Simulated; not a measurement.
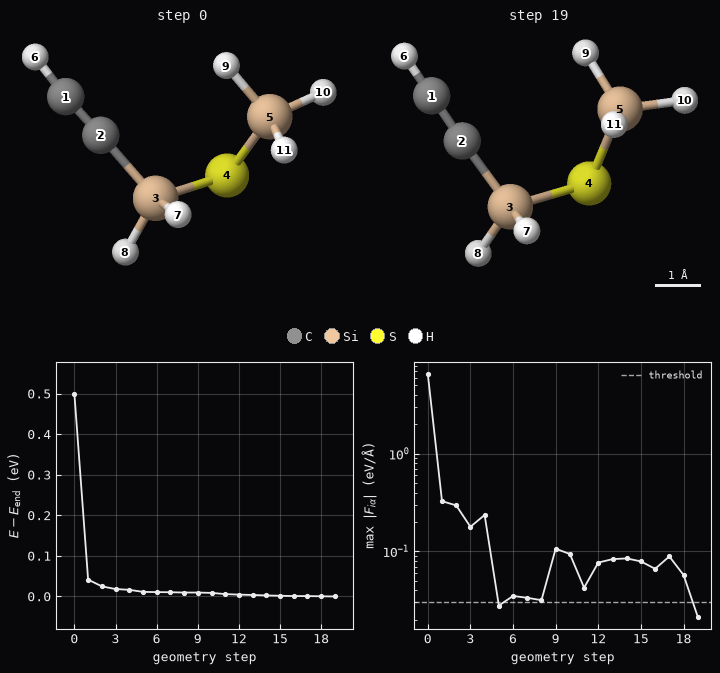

First and last geometry of a relaxation of C₂H₆SSi₂ (coarse preliminary run), with the history of the run. A ball-and-stick model, seen face on.

The start comes from a force field.

Theory: RKS PBE-D4/def2-SVP.

The input:
```yaml
crystal:
  periodic: [false, false, false]
  atoms:
    - {symbol: C, position_ang: [-0.161600, 1.219400, 2.473900]}
    - {symbol: C, position_ang: [-0.073900, 0.285000, 1.775900]}
    - {symbol: Si, position_ang: [0.107500, -1.224800, 0.689500]}
    - {symbol: S, position_ang: [-1.153400, -1.115300, -0.935600]}
    - {symbol: Si, position_ang: [-0.118300, 0.339700, -2.021300]}
    - {symbol: H, position_ang: [-0.339700, 2.146400, 3.068800]}
    - {symbol: H, position_ang: [1.557300, -1.346800, 0.203400]}
    - {symbol: H, position_ang: [-0.134700, -2.431300, 1.476500]}
    - {symbol: H, position_ang: [-0.019700, 1.612400, -1.168500]}
    - {symbol: H, position_ang: [-0.821700, 0.634700, -3.253700]}
    - {symbol: H, position_ang: [1.223500, -0.176200, -2.288300]}
basis:
  gaussian: {orbitals: def2-SVP}
hamiltonian: {xc: pbe, dispersion: d4}
relax: {f_tol: 0.03, max_steps: 200}
```

Launched with:
```bash
dft run in.yaml --threads 4 --pin off --events-out ev --progress --plain --max-ram 10444MiB
```

> What do the curves and the structures tell?

It converged. The largest move after the best rigid fit is that of H11, 0.84 Å. Largest moves by element: H 0.84 Å, C 0.30 Å, S 0.23 Å, Si 0.22 Å. Near-neighbour distances that change, for instance: Si3–S4 2.060 → 2.162 Å, S4–Si5 2.090 → 2.171 Å, C1–C2 1.170 → 1.229 Å, Si5–H10 1.449 → 1.502 Å. Among the angles between lasting bonds that change: C2–C1–H6 173.7° → 179.7°, S4–Si3–H8 111.6° → 105.9°, H7–Si3–H8 105.2° → 110.5°. Among other motions, groups turn about Si3–S4 by about 20°. The energy falls by 0.499 eV in 19 geometry steps. Largest force component: 6.6 eV/Å at the start, 0.021 eV/Å at the end. The forces were under the threshold at step 5 (counted from 0), but the run went on from there. Cost: 20 s on 4 threads of Arm Neoverse V2, on a shared host.
